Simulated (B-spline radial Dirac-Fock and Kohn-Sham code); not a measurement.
The berkelium atom. The calculation used Dirac partial waves in the static Dirac–Fock field with Furness–McCarthy exchange, no polarisation or absorption (a radial B-spline solver).

Predict the main features of the following plot. Differential cross section for elastic electron scattering against angle at 123 eV, computed at the marked angles.

At 123 eV the cross section is 117 bohr²/sr at 5°, 1.5 at 90° and 6.8 at 175°, with minima near 30°, 70°, 110° and 145°; the integral is 28.1 bohr². The model is rough under about 200 eV.

Here it is:

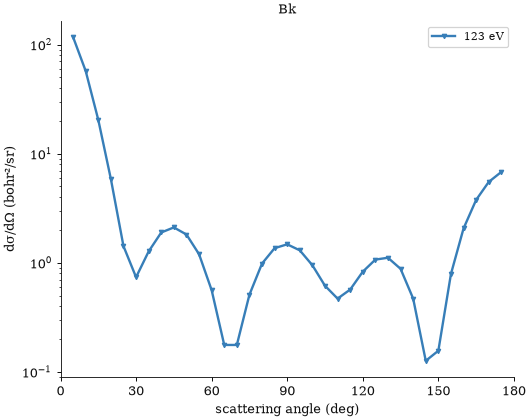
